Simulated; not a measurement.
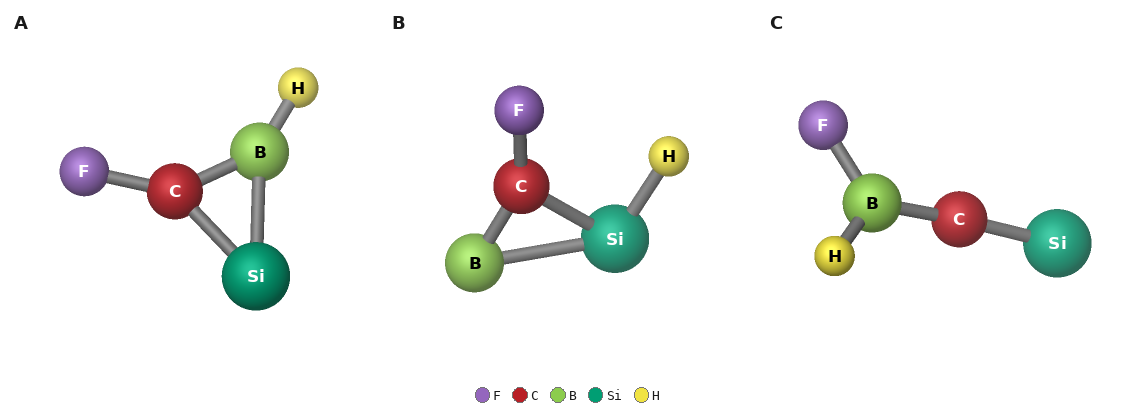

3 stationary structures of one formula. The species has charge −1 and is a spin singlet. Geometries: PBE0-D4/def2-TZVPD. Electronic energies: RHF-CCSD(T) (frozen core)/def2-TZVPPD, without zero-point energy. No frequency run is at hand to confirm each as a minimum.

**Which structure is the most stable?**

C is lowest (Cs); A lies 1.981 eV above it (Cs), B lies 4.205 eV above it (Cs).

Timing: 3 timed runs behind this (CCSD(T)/def2-TZVPPD; inputs of 5 atoms) needed 29 to 34 s of wall time each, on 2 threads of Intel Xeon Platinum 8259CL. The hosts were shared with other jobs. The program was a development build.
